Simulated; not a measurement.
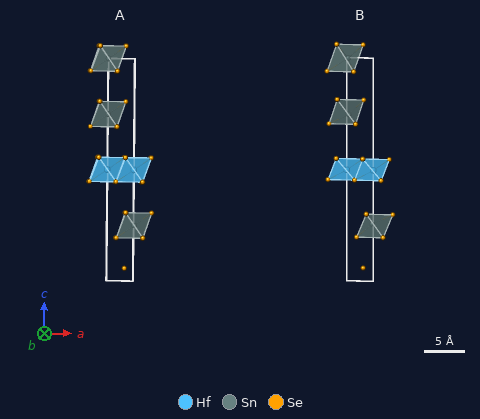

Two geometries of crystalline HfSn$_{3}$Se$_{8}$ (a generated structure, set up in P1) (coarse preliminary run), drawn at one scale. One is the start of a relaxation, the other its converged end. Style: polyhedral. Shown: the cell of the calculation, reduced to other axes, along the b axis. Lengths and directions refer to the drawn axes.

Computed with DFT PBE, scalar-relativistic, plane waves, PAW. (plane-wave cutoff 420 eV; k-point mesh 6 × 6 × 1; occupations gaussian; smearing width 0.1 eV; no spin polarisation; cell and atoms relaxed; force threshold 0.025 eV/Å; at most 60 steps)

Which geometry has the lower energy?

Structure A is the relaxed one. After 7 accepted moves (8 points after the start) the energy has fallen by 280 meV per atom. Largest force component: 4.9 eV/Å at the start, 0.012 eV/Å at the end. The pressure goes from 4.80 to −0.02 GPa. The SCF was repeated once at an unchanged geometry on a basis and grid sized afresh for the cell, which shifted the energy by 0.1 meV per atom at most. The atom that moves furthest relative to the cell is a Se atom (0.30 Å roughly along [3 −2 1]). By element the largest moves are Se 0.30 Å, Sn 0.30 Å, Hf 0.11 Å. The volume changes by −1.9 %, with a 3.818 → 3.851 Å (+0.9 %), b 3.872 → 3.851 Å (−0.5 %), c 28.329 → 28.220 Å (−0.4 %), β 90.9° → 89.9°, γ 118.1° → 120.0°. Near-neighbour distances that change, for instance: Se–Sn 3.320 → 2.739 Å, Se–Se 3.292 → 3.801 Å, Se–Sn 2.295 → 2.739 Å, Se–Sn 3.141 → 2.739 Å. Among the angles between lasting bonds that change: Se–Sn–Se 157.9° → 180.0°, Se–Sn–Se 158.5° → 180.0°, Se–Sn–Se 108.5° → 90.7°. The space group stays P1 (No. 1).

Limits of the set-up: layers or molecules are held without a dispersion correction, so their spacing is unreliable.

Time and hardware: the PBE cell relaxation behind this (12 atoms in its input) took 5.1 min (wall time) on 4 threads of Arm Neoverse V2, with a peak memory of 1.6 GiB. Launch command: `dft run input.yaml --threads 4 --pin off --max-ram 8192MiB --backend cpu --events-out ev --progress --plain --runs-dir out`. The host was shared, and the program was a development build.
